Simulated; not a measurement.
# CHNO5S2: geometry at several levels

The task, for CHNO5S2: geometry at several levels.

Program: an electronic-structure code. Level of theory: the levels named in each step. These are calculated values, not measurements.

## Step 1: The system as given

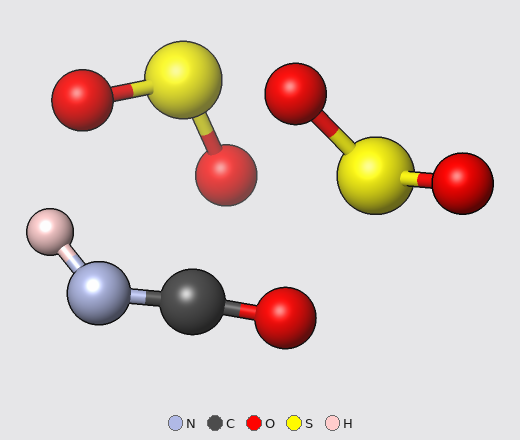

The starting structure, seen from a chosen angle (nitrogen light blue, carbon dark grey, oxygen red, sulfur yellow, hydrogen pink).

Coordinates:

```xyz
10

N     1.1506   -1.7930    1.3577
C     0.7814   -1.6719    0.2472
O     0.4946   -1.6421   -0.8941
O     0.3305    0.5001    2.2618
S    -0.6308    0.9766    1.2857
O    -1.4264   -0.1024    0.7029
O     0.4395    1.1235   -0.4420
S    -0.2827    0.3063   -1.4788
O     0.3333    0.4483   -2.7518
H     1.0406   -1.1718    2.1580
```

## Step 2: A rough first relaxation, PBE-D4/def2-SVP

This run stands in another session on the same molecule. It ended at:

```xyz
10

N     1.3131   -1.7929    1.3135
C     0.8563   -1.9015    0.1941
O     0.4975   -2.0902   -0.9236
O     0.3039    0.6329    2.5198
S    -0.8867    1.0603    1.7300
O    -1.7671   -0.0100    1.2037
O     0.4414    1.1215   -0.6498
S    -0.1627    0.4580   -1.8493
O     0.5797    0.5928   -3.1201
H     1.0550   -1.0972    2.0285
```

## Step 3: Relaxation, HF/STO-3G

input.yaml reads:

```yaml
crystal:
  periodic: [false, false, false]
  atoms:
    - { symbol: "N", position_ang: [1.31314604, -1.79287813, 1.31347401] }
    - { symbol: C, position_ang: [0.85625706, -1.90145744, 0.19411428] }
    - { symbol: O, position_ang: [0.49752879, -2.09018236, -0.92364695] }
    - { symbol: O, position_ang: [0.3039086, 0.63294971, 2.5198] }
    - { symbol: S, position_ang: [-0.88666909, 1.06025832, 1.7299885] }
    - { symbol: O, position_ang: [-1.76711281, -0.00995395, 1.20367448] }
    - { symbol: O, position_ang: [0.4413951, 1.121457, -0.64981862] }
    - { symbol: S, position_ang: [-0.16269163, 0.45799211, -1.84931461] }
    - { symbol: O, position_ang: [0.57969849, 0.59275662, -3.12011015] }
    - { symbol: H, position_ang: [1.05498945, -1.09723187, 2.02847904] }
basis:
  gaussian: { orbitals: STO-3G }
hamiltonian:
  xc: hf
relax:
  f_tol: 0.002
  max_steps: 150
```

On the command line:

```console
> dft run input.yaml --threads 4 --pin off --max-ram 10240MiB --backend cpu --events-out ev --progress --plain --runs-dir out
```

Log (excerpt; [...] marks lines left out):

```text
Warning: RAYON_NUM_THREADS=4 ignored (pool sized by the plan → 4); use --threads N
[...]
Functional definition: HF
[...]
785 factors; integrals over basis functions are off by at most 8.3e-6 eV
[...]
mean field -33926.54279320 eV, -1246.7774514133 hartree, gradient 2.5e-5 eV, S^2 0.000000; 0 other end points of the search recorded, 0 dependent functions left out
[...]
reference -33926.54279320 eV, -1246.7774514133 hartree; 43, 43 occupied and 11, 11 virtual orbitals, 785 factors
relax step   1: F+E_penalty+E_count = -33926.54279320 eV  Δ(F+E_penalty+E_count) = +0.000e0 eV  max|allowed force component| = 6.598e0 eV/Å  Δτ_max = 0.0000 Å  (46 SCF iters, accepted)
[...]
Atom 2 at     0.962062    -2.177755    -1.034192 Å, force    -0.000166    -0.000317    -0.000206 eV/Å
Atom 3 at     0.650976     0.512842     2.295951 Å, force    -0.000403     0.000190    -0.000193 eV/Å
Atom 4 at    -0.677272     1.262345     1.877553 Å, force     0.001071     0.000635     0.000119 eV/Å
Atom 5 at    -1.779824     0.187011     1.874131 Å, force    -0.000748    -0.000776     0.000003 eV/Å
Atom 6 at    -0.338393     0.651724    -0.787413 Å, force     0.000093     0.000028     0.000088 eV/Å
Atom 7 at    -0.201027     0.244880    -2.289141 Å, force    -0.000619    -0.000393     0.000117 eV/Å
Atom 8 at     1.068618     0.970949    -2.803136 Å, force     0.000572     0.000348    -0.000190 eV/Å
Atom 9 at     0.774363    -0.886439     1.824064 Å, force     0.000012     0.000691     0.000268 eV/Å
Dipole moment:    -0.638244     0.843417    -0.070743 e Å
```

Run time: 19 s. Hardware: 4 threads of Intel Xeon Platinum 8488C (Sapphire Rapids), shared host; peak memory 0.14 GiB.

The steps of the relaxation:

| step | E - E(step 1) (eV) | largest force component (eV/Å) |
| --- | --- | --- |
| 1 | 0.0000 | 6.5979 |
| 2 | -0.9146 | 1.7724 |
| 3 | -1.0868 | 1.2448 |
| 4 | -1.0817 | 2.2687 |
| 5 | -1.1279 | 0.8187 |
| 6 | -1.1560 | 0.6608 |
| 7 | -1.1750 | 0.4587 |
| 8 | -1.1823 | 0.2280 |
| 9 | -1.1721 | 0.8729 |
| 10 | -1.1894 | 0.1330 |
| 11 | -1.1897 | 0.4904 |
| 12 | -1.1971 | 0.1834 |
| 13 | -1.1988 | 0.1833 |
| 14 | -1.1995 | 0.2017 |
| 15 | -1.1958 | 0.3980 |
| 16 | -1.2019 | 0.0964 |
| 17 | -1.2028 | 0.0645 |
| 18 | -1.2032 | 0.0651 |
| 19 | -1.2035 | 0.0265 |
| 20 | -1.2035 | 0.0187 |
| 21 | -1.2036 | 0.0100 |
| 22 | -1.2036 | 0.0092 |
| 23 | -1.2036 | 0.0083 |
| 24 | -1.2036 | 0.0055 |
| 25 | -1.2036 | 0.0034 |
| 26 | -1.2036 | 0.0030 |
| 27 | -1.2036 | 0.0012 |

Step 1 is the start. Steps 4, 9, 15 were tried and not accepted.

Before: Bond lengths: N1–C2 1.214 Å, C2–O3 1.189 Å, O4–S5 1.491 Å, S5–O6 1.482 Å, O7–S8 1.498 Å, S8–O9 1.478 Å, N1–H10 1.030 Å. Angles: N1–C2–O3 174.1°, C2–N1–H10 127.3°, O4–S5–O6 117.1°, O7–S8–O9 116.5°.

After: Bond lengths: N1–C2 1.217 Å, C2–O3 1.197 Å, O4–S5 1.581 Å, S5–O6 1.540 Å, O7–S8 1.562 Å, S8–O9 1.550 Å, N1–H10 1.076 Å. Angles: N1–C2–O3 173.1°, C2–N1–H10 120.7°, O4–S5–O6 105.7°, O7–S8–O9 105.6°.

## Step 4: Relaxation, HF/6-31G*

Edit input.yaml of step 3 so:

```diff
@@ -14,3 +14,3 @@
 basis:
-  gaussian: { orbitals: STO-3G }
+  gaussian: { orbitals: "6-31G*" }
 hamiltonian:
```

On the command line:

```console
> dft run input.yaml --threads 4 --pin off --max-ram 10240MiB --backend cpu --events-out ev --progress --plain --runs-dir out
```

Log:

```text
Warning: RAYON_NUM_THREADS=4 ignored (pool sized by the plan → 4); use --threads N
The last accepted step is kept in <dir> (removed where the run ends without a failure and the disk answers)
Engine: dft, x86_64-unknown-linux-gnu
[... 1 set-up line as earlier in the session ...]
  exchange = exact_x
  correlation = 0
1398 factors; integrals over basis functions are off by at most 2.9e-4 eV
mean field evaluation 1: about -34333.3135 eV, gradient 7.0e1 eV
mean field evaluation 2: about -34333.5170 eV, gradient 7.0e1 eV
mean field evaluation 4: about -34342.8026 eV, gradient 5.8e0 eV
mean field evaluation 8: about -34342.9166 eV, gradient 8.6e-1 eV
mean field -34342.92057677 eV, -1262.0790527287 hartree, gradient 2.9e-5 eV, S^2 0.000000; 0 other end points of the search recorded, 0 dependent functions left out
the calculation of the forces begins
reference -34342.92057677 eV, -1262.0790527287 hartree; 43, 43 occupied and 102, 102 virtual orbitals, 1398 factors
relax step   1: F+E_penalty+E_count = -34342.92057677 eV  Δ(F+E_penalty+E_count) = +0.000e0 eV  max|allowed force component| = 4.283e0 eV/Å  Δτ_max = 0.0000 Å  (49 SCF iters, accepted)
these checks for a lower state are left out or cut short: starts, cluster_reference, orbital_swaps, neighbouring_geometries, increment
1398 factors; integrals over basis functions are off by at most 3.0e-4 eV
mean field evaluation 16: about -34343.1706 eV, gradient 1.1e0 eV
mean field -34343.52566302 eV, -1262.1012892384 hartree, gradient 4.0e-5 eV, S^2 0.000000; 0 other end points of the search recorded, 0 dependent functions left out
the calculation of the forces begins
reference -34343.52566302 eV, -1262.1012892384 hartree; 43, 43 occupied and 102, 102 virtual orbitals, 1398 factors
relax step   2: F+E_penalty+E_count = -34343.52566302 eV  Δ(F+E_penalty+E_count) = -6.051e-1 eV  max|allowed force component| = 3.576e0 eV/Å  Δτ_max = 0.1938 Å  (49 SCF iters, accepted)
these checks for a lower state are left out or cut short: starts, cluster_reference, orbital_swaps, neighbouring_geometries, increment
1398 factors; integrals over basis functions are off by at most 2.9e-4 eV
mean field -34343.60452740 eV, -1262.1041874506 hartree, gradient 4.2e-5 eV, S^2 0.000000; 0 other end points of the search recorded, 0 dependent functions left out
the calculation of the forces begins
reference -34343.60452740 eV, -1262.1041874506 hartree; 43, 43 occupied and 102, 102 virtual orbitals, 1398 factors
relax step   3: F+E_penalty+E_count = -34343.60452740 eV  Δ(F+E_penalty+E_count) = -7.886e-2 eV  max|allowed force component| = 3.161e0 eV/Å  Δτ_max = 0.1949 Å  (50 SCF iters, accepted)
[... from here on, the SCF cycles and remarks between the steps are left out ...]
relax step   4: F+E_penalty+E_count = -34343.81457825 eV  Δ(F+E_penalty+E_count) = -2.101e-1 eV  max|allowed force component| = 1.488e0 eV/Å  Δτ_max = 0.1995 Å  (41 SCF iters, accepted)
relax step   5: F+E_penalty+E_count = -34343.83852836 eV  Δ(F+E_penalty+E_count) = -2.395e-2 eV  max|allowed force component| = 1.219e0 eV/Å  Δτ_max = 0.1998 Å  (41 SCF iters, accepted)
relax step   6: F+E_penalty+E_count = -34343.82894501 eV  Δ(F+E_penalty+E_count) = +9.583e-3 eV  max|allowed force component| = 1.492e0 eV/Å  Δτ_max = 0.1473 Å  (48 SCF iters, rejected (line search))
relax step   7: F+E_penalty+E_count = -34343.86054677 eV  Δ(F+E_penalty+E_count) = -2.202e-2 eV  max|allowed force component| = 5.467e-1 eV/Å  Δτ_max = 0.0737 Å  (44 SCF iters, accepted)
relax step   8: F+E_penalty+E_count = -34343.86770897 eV  Δ(F+E_penalty+E_count) = -7.162e-3 eV  max|allowed force component| = 1.722e-1 eV/Å  Δτ_max = 0.1000 Å  (42 SCF iters, accepted)
relax step   9: F+E_penalty+E_count = -34343.86784367 eV  Δ(F+E_penalty+E_count) = -1.347e-4 eV  max|allowed force component| = 1.421e-1 eV/Å  Δτ_max = 0.0565 Å  (42 SCF iters, accepted)
relax step  10: F+E_penalty+E_count = -34343.86938341 eV  Δ(F+E_penalty+E_count) = -1.540e-3 eV  max|allowed force component| = 1.232e-1 eV/Å  Δτ_max = 0.0297 Å  (43 SCF iters, accepted)
relax step  11: F+E_penalty+E_count = -34343.86966661 eV  Δ(F+E_penalty+E_count) = -2.832e-4 eV  max|allowed force component| = 3.952e-1 eV/Å  Δτ_max = 0.1728 Å  (40 SCF iters, accepted)
relax step  12: F+E_penalty+E_count = -34343.87169017 eV  Δ(F+E_penalty+E_count) = -2.024e-3 eV  max|allowed force component| = 3.729e-1 eV/Å  Δτ_max = 0.0527 Å  (43 SCF iters, accepted)
relax step  13: F+E_penalty+E_count = -34343.87405659 eV  Δ(F+E_penalty+E_count) = -2.366e-3 eV  max|allowed force component| = 1.944e-1 eV/Å  Δτ_max = 0.1320 Å  (43 SCF iters, accepted)
relax step  14: F+E_penalty+E_count = -34343.87726150 eV  Δ(F+E_penalty+E_count) = -3.205e-3 eV  max|allowed force component| = 8.342e-2 eV/Å  Δτ_max = 0.0358 Å  (44 SCF iters, accepted)
relax step  15: F+E_penalty+E_count = -34343.87887685 eV  Δ(F+E_penalty+E_count) = -1.615e-3 eV  max|allowed force component| = 1.427e-1 eV/Å  Δτ_max = 0.0504 Å  (42 SCF iters, accepted)
relax step  16: F+E_penalty+E_count = -34343.87981608 eV  Δ(F+E_penalty+E_count) = -9.392e-4 eV  max|allowed force component| = 1.593e-1 eV/Å  Δτ_max = 0.0399 Å  (44 SCF iters, accepted)
relax step  17: F+E_penalty+E_count = -34343.86151909 eV  Δ(F+E_penalty+E_count) = +1.830e-2 eV  max|allowed force component| = 1.317e0 eV/Å  Δτ_max = 0.1967 Å  (40 SCF iters, rejected (line search))
relax step  18: F+E_penalty+E_count = -34343.88102398 eV  Δ(F+E_penalty+E_count) = -1.208e-3 eV  max|allowed force component| = 1.092e-1 eV/Å  Δτ_max = 0.0859 Å  (43 SCF iters, accepted)
relax step  19: F+E_penalty+E_count = -34343.87937915 eV  Δ(F+E_penalty+E_count) = +1.645e-3 eV  max|allowed force component| = 5.386e-1 eV/Å  Δτ_max = 0.0977 Å  (42 SCF iters, rejected (line search))
relax step  20: F+E_penalty+E_count = -34343.88161392 eV  Δ(F+E_penalty+E_count) = -5.899e-4 eV  max|allowed force component| = 7.955e-2 eV/Å  Δτ_max = 0.0327 Å  (43 SCF iters, accepted)
relax step  21: F+E_penalty+E_count = -34343.88193328 eV  Δ(F+E_penalty+E_count) = -3.194e-4 eV  max|allowed force component| = 1.268e-1 eV/Å  Δτ_max = 0.0497 Å  (43 SCF iters, accepted)
relax step  22: F+E_penalty+E_count = -34343.88301047 eV  Δ(F+E_penalty+E_count) = -1.077e-3 eV  max|allowed force component| = 1.945e-1 eV/Å  Δτ_max = 0.0727 Å  (43 SCF iters, accepted)
relax step  23: F+E_penalty+E_count = -34343.88382342 eV  Δ(F+E_penalty+E_count) = -8.129e-4 eV  max|allowed force component| = 1.521e-1 eV/Å  Δτ_max = 0.0299 Å  (43 SCF iters, accepted)
relax step  24: F+E_penalty+E_count = -34343.88485338 eV  Δ(F+E_penalty+E_count) = -1.030e-3 eV  max|allowed force component| = 8.773e-2 eV/Å  Δτ_max = 0.0923 Å  (43 SCF iters, accepted)
relax step  25: F+E_penalty+E_count = -34343.88484629 eV  Δ(F+E_penalty+E_count) = +7.089e-6 eV  max|allowed force component| = 1.265e-1 eV/Å  Δτ_max = 0.0577 Å  (44 SCF iters, rejected (line search))
relax step  26: F+E_penalty+E_count = -34343.88560442 eV  Δ(F+E_penalty+E_count) = -7.510e-4 eV  max|allowed force component| = 5.334e-2 eV/Å  Δτ_max = 0.0238 Å  (43 SCF iters, accepted)
relax step  27: F+E_penalty+E_count = -34343.88522017 eV  Δ(F+E_penalty+E_count) = +3.842e-4 eV  max|allowed force component| = 3.336e-1 eV/Å  Δτ_max = 0.0981 Å  (43 SCF iters, rejected (line search))
relax step  28: F+E_penalty+E_count = -34343.88625872 eV  Δ(F+E_penalty+E_count) = -6.543e-4 eV  max|allowed force component| = 5.755e-2 eV/Å  Δτ_max = 0.0491 Å  (43 SCF iters, accepted)
relax step  29: F+E_penalty+E_count = -34343.88655600 eV  Δ(F+E_penalty+E_count) = -2.973e-4 eV  max|allowed force component| = 1.023e-1 eV/Å  Δτ_max = 0.0487 Å  (43 SCF iters, accepted)
relax step  30: F+E_penalty+E_count = -34343.88645722 eV  Δ(F+E_penalty+E_count) = +9.879e-5 eV  max|allowed force component| = 2.880e-1 eV/Å  Δτ_max = 0.0594 Å  (43 SCF iters, rejected (line search))
relax step  31: F+E_penalty+E_count = -34343.88740995 eV  Δ(F+E_penalty+E_count) = -8.539e-4 eV  max|allowed force component| = 2.838e-2 eV/Å  Δτ_max = 0.0297 Å  (43 SCF iters, accepted)
relax step  32: F+E_penalty+E_count = -34343.88756899 eV  Δ(F+E_penalty+E_count) = -1.590e-4 eV  max|allowed force component| = 1.456e-2 eV/Å  Δτ_max = 0.0123 Å  (43 SCF iters, accepted)
relax step  33: F+E_penalty+E_count = -34343.88810065 eV  Δ(F+E_penalty+E_count) = -5.317e-4 eV  max|allowed force component| = 7.465e-2 eV/Å  Δτ_max = 0.0549 Å  (44 SCF iters, accepted)
relax step  34: F+E_penalty+E_count = -34343.88821044 eV  Δ(F+E_penalty+E_count) = -1.098e-4 eV  max|allowed force component| = 1.618e-1 eV/Å  Δτ_max = 0.0420 Å  (44 SCF iters, accepted)
relax step  35: F+E_penalty+E_count = -34343.88854417 eV  Δ(F+E_penalty+E_count) = -3.337e-4 eV  max|allowed force component| = 1.088e-1 eV/Å  Δτ_max = 0.0077 Å  (42 SCF iters, accepted)
relax step  36: F+E_penalty+E_count = -34343.88885786 eV  Δ(F+E_penalty+E_count) = -3.137e-4 eV  max|allowed force component| = 3.516e-2 eV/Å  Δτ_max = 0.0221 Å  (43 SCF iters, accepted)
relax step  37: F+E_penalty+E_count = -34343.88909031 eV  Δ(F+E_penalty+E_count) = -2.324e-4 eV  max|allowed force component| = 8.661e-2 eV/Å  Δτ_max = 0.0420 Å  (43 SCF iters, accepted)
relax step  38: F+E_penalty+E_count = -34343.88924339 eV  Δ(F+E_penalty+E_count) = -1.531e-4 eV  max|allowed force component| = 9.029e-2 eV/Å  Δτ_max = 0.0257 Å  (44 SCF iters, accepted)
relax step  39: F+E_penalty+E_count = -34343.88938970 eV  Δ(F+E_penalty+E_count) = -1.463e-4 eV  max|allowed force component| = 6.775e-2 eV/Å  Δτ_max = 0.0273 Å  (43 SCF iters, accepted)
relax step  40: F+E_penalty+E_count = -34343.88951439 eV  Δ(F+E_penalty+E_count) = -1.247e-4 eV  max|allowed force component| = 4.138e-2 eV/Å  Δτ_max = 0.0210 Å  (44 SCF iters, accepted)
relax step  41: F+E_penalty+E_count = -34343.88957156 eV  Δ(F+E_penalty+E_count) = -5.717e-5 eV  max|allowed force component| = 5.457e-2 eV/Å  Δτ_max = 0.0368 Å  (43 SCF iters, accepted)
relax step  42: F+E_penalty+E_count = -34343.88858997 eV  Δ(F+E_penalty+E_count) = +9.816e-4 eV  max|allowed force component| = 2.604e-1 eV/Å  Δτ_max = 0.0826 Å  (42 SCF iters, rejected (line search))
relax step  43: F+E_penalty+E_count = -34343.88965745 eV  Δ(F+E_penalty+E_count) = -8.589e-5 eV  max|allowed force component| = 3.761e-2 eV/Å  Δτ_max = 0.0070 Å  (44 SCF iters, accepted)
relax step  44: F+E_penalty+E_count = -34343.88965761 eV  Δ(F+E_penalty+E_count) = -1.546e-7 eV  max|allowed force component| = 3.754e-2 eV/Å  Δτ_max = 0.0002 Å  (43 SCF iters, accepted)
relax step  45: F+E_penalty+E_count = -34343.88968053 eV  Δ(F+E_penalty+E_count) = -2.293e-5 eV  max|allowed force component| = 5.930e-2 eV/Å  Δτ_max = 0.0229 Å  (43 SCF iters, accepted)
relax step  46: F+E_penalty+E_count = -34343.88969923 eV  Δ(F+E_penalty+E_count) = -1.870e-5 eV  max|allowed force component| = 3.790e-2 eV/Å  Δτ_max = 0.0104 Å  (44 SCF iters, accepted)
relax step  47: F+E_penalty+E_count = -34343.88972379 eV  Δ(F+E_penalty+E_count) = -2.455e-5 eV  max|allowed force component| = 2.841e-2 eV/Å  Δτ_max = 0.0038 Å  (44 SCF iters, accepted)
relax step  48: F+E_penalty+E_count = -34343.88975241 eV  Δ(F+E_penalty+E_count) = -2.862e-5 eV  max|allowed force component| = 1.888e-2 eV/Å  Δτ_max = 0.0077 Å  (44 SCF iters, accepted)
relax step  49: F+E_penalty+E_count = -34343.88977682 eV  Δ(F+E_penalty+E_count) = -2.442e-5 eV  max|allowed force component| = 1.228e-2 eV/Å  Δτ_max = 0.0146 Å  (43 SCF iters, accepted)
relax step  50: F+E_penalty+E_count = -34343.88978222 eV  Δ(F+E_penalty+E_count) = -5.399e-6 eV  max|allowed force component| = 1.165e-2 eV/Å  Δτ_max = 0.0099 Å  (44 SCF iters, accepted)
relax step  51: F+E_penalty+E_count = -34343.88978672 eV  Δ(F+E_penalty+E_count) = -4.496e-6 eV  max|allowed force component| = 8.638e-3 eV/Å  Δτ_max = 0.0017 Å  (44 SCF iters, accepted)
relax step  52: F+E_penalty+E_count = -34343.88978872 eV  Δ(F+E_penalty+E_count) = -1.996e-6 eV  max|allowed force component| = 4.011e-3 eV/Å  Δτ_max = 0.0031 Å  (45 SCF iters, accepted)
relax step  53: F+E_penalty+E_count = -34343.88979113 eV  Δ(F+E_penalty+E_count) = -2.414e-6 eV  max|allowed force component| = 3.801e-3 eV/Å  Δτ_max = 0.0022 Å  (44 SCF iters, accepted)
relax step  54: F+E_penalty+E_count = -34343.88979203 eV  Δ(F+E_penalty+E_count) = -8.971e-7 eV  max|allowed force component| = 3.566e-3 eV/Å  Δτ_max = 0.0023 Å  (44 SCF iters, accepted)
relax step  55: F+E_penalty+E_count = -34343.88979255 eV  Δ(F+E_penalty+E_count) = -5.258e-7 eV  max|allowed force component| = 2.707e-3 eV/Å  Δτ_max = 0.0012 Å  (43 SCF iters, accepted)
these checks for a lower state are left out or cut short: starts, cluster_reference, orbital_swaps, neighbouring_geometries, increment
1398 factors; integrals over basis functions are off by at most 3.2e-4 eV
mean field -34343.88979296 eV, -1262.1146707668 hartree, gradient 3.5e-5 eV, S^2 0.000000; 0 other end points of the search recorded, 0 dependent functions left out
the calculation of the forces begins
reference -34343.88979296 eV, -1262.1146707668 hartree; 43, 43 occupied and 102, 102 virtual orbitals, 1398 factors
relax step  56: F+E_penalty+E_count = -34343.88979296 eV  Δ(F+E_penalty+E_count) = -4.090e-7 eV  max|allowed force component| = 1.930e-3 eV/Å  Δτ_max = 0.0010 Å  (44 SCF iters, accepted)
1398 factors; integrals over basis functions are off by at most 3.2e-4 eV
mean field evaluation 416: about -34343.8706 eV, gradient 6.7e-1 eV
mean field -34343.88979296 eV, -1262.1146707668 hartree, gradient 3.5e-5 eV, S^2 0.000000; 1 other end points of the search recorded, 0 dependent functions left out
the calculation of the forces begins
reference -34343.88979296 eV, -1262.1146707668 hartree; 43, 43 occupied and 102, 102 virtual orbitals, 1398 factors
Total energy: -34343.88979296 eV, -1262.1146707668 hartree
Atom 0 at     1.244647    -2.245256     1.359245 Å, force     0.000170    -0.000514     0.001583 eV/Å
Atom 1 at     1.309558    -2.088559     0.180050 Å, force     0.000024    -0.000038    -0.000610 eV/Å
Atom 2 at     1.405357    -2.037291    -0.970854 Å, force    -0.000289     0.000517    -0.000457 eV/Å
Atom 3 at     0.187665     0.528173     2.223148 Å, force    -0.000888     0.000773    -0.000374 eV/Å
Atom 4 at    -0.811239     1.465131     1.848997 Å, force     0.001930    -0.000390     0.000209 eV/Å
Atom 5 at    -2.162959     1.094801     2.023231 Å, force    -0.001039    -0.000395     0.000122 eV/Å
Atom 6 at    -0.568849     0.499551    -1.004566 Å, force     0.000600     0.000035    -0.001027 eV/Å
Atom 7 at    -0.131618     0.220370    -2.327106 Å, force    -0.000396    -0.000317     0.000728 eV/Å
Atom 8 at     0.817798     1.094724    -2.901002 Å, force    -0.000044     0.000171     0.000264 eV/Å
Atom 9 at     0.940090    -1.557934     2.015498 Å, force    -0.000069     0.000157    -0.000437 eV/Å
Dipole moment:    -0.211290     0.373218    -0.071369 e Å
```

Run time: 93 s. Hardware: 4 threads of Intel Xeon Platinum 8488C (Sapphire Rapids), shared host; peak memory 0.43 GiB.

Relaxation path:

```csv
step,energy from step 1 (eV),largest force component (eV/Å)
1,0.0000,4.2834
2,-0.6051,3.5757
3,-0.6840,3.1607
4,-0.8940,1.4878
5,-0.9180,1.2189
6,-0.9084,1.4924
7,-0.9400,0.5467
8,-0.9471,0.1722
9,-0.9473,0.1421
10,-0.9488,0.1232
11,-0.9491,0.3952
12,-0.9511,0.3729
13,-0.9535,0.1944
14,-0.9567,0.0834
15,-0.9583,0.1427
16,-0.9592,0.1593
17,-0.9409,1.3175
18,-0.9604,0.1092
19,-0.9588,0.5386
20,-0.9610,0.0795
21,-0.9614,0.1268
22,-0.9624,0.1945
23,-0.9632,0.1521
24,-0.9643,0.0877
25,-0.9643,0.1265
26,-0.9650,0.0533
27,-0.9646,0.3336
28,-0.9657,0.0575
29,-0.9660,0.1023
30,-0.9659,0.2880
31,-0.9668,0.0284
32,-0.9670,0.0146
33,-0.9675,0.0747
34,-0.9676,0.1618
35,-0.9680,0.1088
36,-0.9683,0.0352
37,-0.9685,0.0866
38,-0.9687,0.0903
39,-0.9688,0.0678
40,-0.9689,0.0414
41,-0.9690,0.0546
42,-0.9680,0.2604
43,-0.9691,0.0376
44,-0.9691,0.0375
45,-0.9691,0.0593
46,-0.9691,0.0379
47,-0.9691,0.0284
48,-0.9692,0.0189
49,-0.9692,0.0123
50,-0.9692,0.0117
51,-0.9692,0.0086
52,-0.9692,0.0040
53,-0.9692,0.0038
54,-0.9692,0.0036
55,-0.9692,0.0027
56,-0.9692,0.0019
```

Step 1 is the start. Steps 6, 17, 19, 25, 27, 30, 42 were tried and not accepted.

Before: Bond lengths: N1–C2 1.214 Å, C2–O3 1.189 Å, O4–S5 1.491 Å, S5–O6 1.482 Å, O7–S8 1.498 Å, S8–O9 1.478 Å, N1–H10 1.030 Å. Angles: N1–C2–O3 174.1°, C2–N1–H10 127.3°, O4–S5–O6 117.1°, O7–S8–O9 116.5°.

After: Bond lengths: N1–C2 1.191 Å, C2–O3 1.156 Å, O4–S5 1.420 Å, S5–O6 1.412 Å, O7–S8 1.421 Å, S8–O9 1.413 Å, N1–H10 0.998 Å. Angles: N1–C2–O3 174.7°, C2–N1–H10 125.2°, O4–S5–O6 117.9°, O7–S8–O9 117.6°.

(Continued in part 2 of 2.)
